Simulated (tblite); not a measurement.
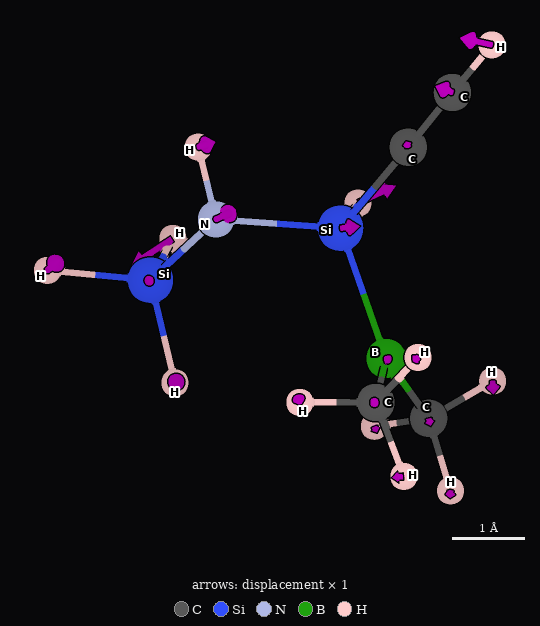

This is a relaxation of C4H12BNSi2. The starting structure is drawn; purple arrows show the displacements, at their true length. The two geometries are superimposed by the best rigid fit.

Style: ball-and-stick. Shown at a tilt.

These are results of GFN2-xTB geometry optimisation, gas phase (tblite), not measurements. 

What happened in the run?

An H atom moves most after the best rigid fit: 0.73 Å. By element the largest moves are H 0.73 Å, N 0.63 Å, C 0.36 Å, Si 0.34 Å, B 0.13 Å. Among the contacts that change: N–Si 1.795 → 1.723 Å, C–Si 1.821 → 1.865 Å, N–Si 1.794 → 1.757 Å, H–N 1.043 → 1.008 Å. Bond angles that change, for instance: Si–N–Si 107.3° → 129.8°, B–Si–H 109.6° → 118.2°, Si–N–H 106.1° → 113.7°. After 90 geometry steps the energy has fallen by 0.573 eV. The run took 0.86 s on 1 thread of Arm Neoverse V1, on a shared host.
